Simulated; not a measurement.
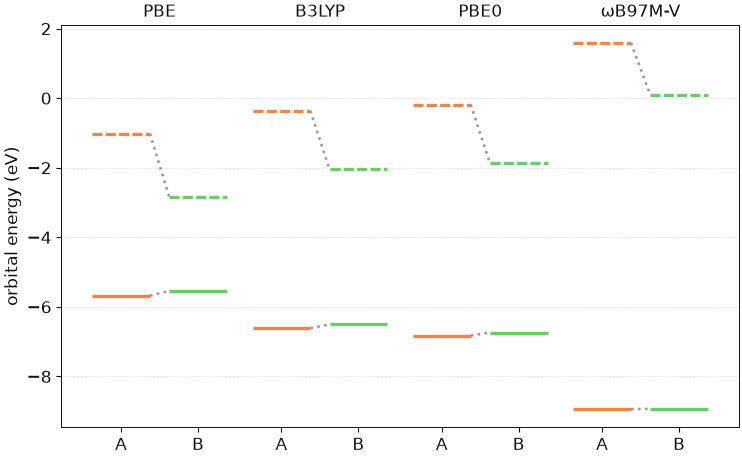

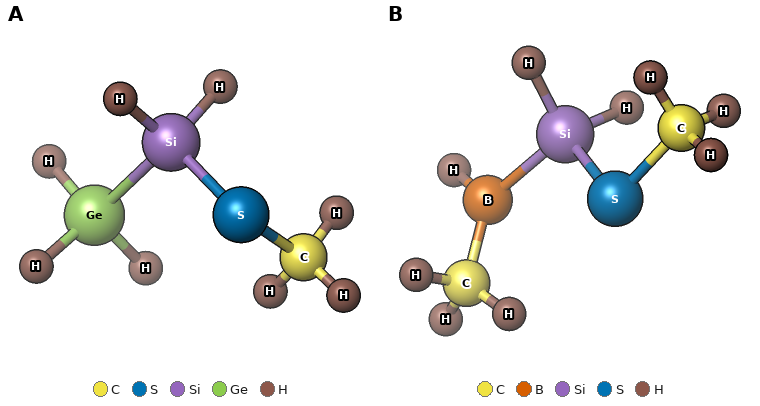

One change: A, CH₈GeSSi (SMILES CS[SiH2][GeH3]), becomes B, C₂H₉BSSi (SMILES CB[SiH2]SC). GeH₃ on Si is replaced by CH₄B (bound through B). HOMO (solid) and LUMO (dashed) computed in def2-TZVPP at PBE0-D4/def2-TZVP geometries, both minima by their frequencies, gas phase. Empty levels above zero depend strongly on the basis.

What does the change do to HOMO and LUMO?

Answer. PBE: the HOMO rises by 0.14 eV, the LUMO falls by 1.82 eV, and the separation goes from 4.66 to 2.71 eV. B3LYP: the HOMO rises by 0.10 eV, the LUMO falls by 1.68 eV, and the separation goes from 6.25 to 4.46 eV. PBE0: the HOMO rises by 0.09 eV, the LUMO falls by 1.68 eV, and the separation goes from 6.64 to 4.88 eV. ωB97M-V: the HOMO hardly moves, the LUMO falls by 1.49 eV, and the separation goes from 10.53 to 9.03 eV.

Do the functionals agree on the effect?

Answer. They agree on the direction for both levels; the HOMO shift lies between 0.01 and 0.14 eV and the LUMO shift between −1.82 and −1.49 eV, while the separations themselves differ by up to 6.3 eV between functionals.

Known limits of this run: one conformer of each flexible molecule.
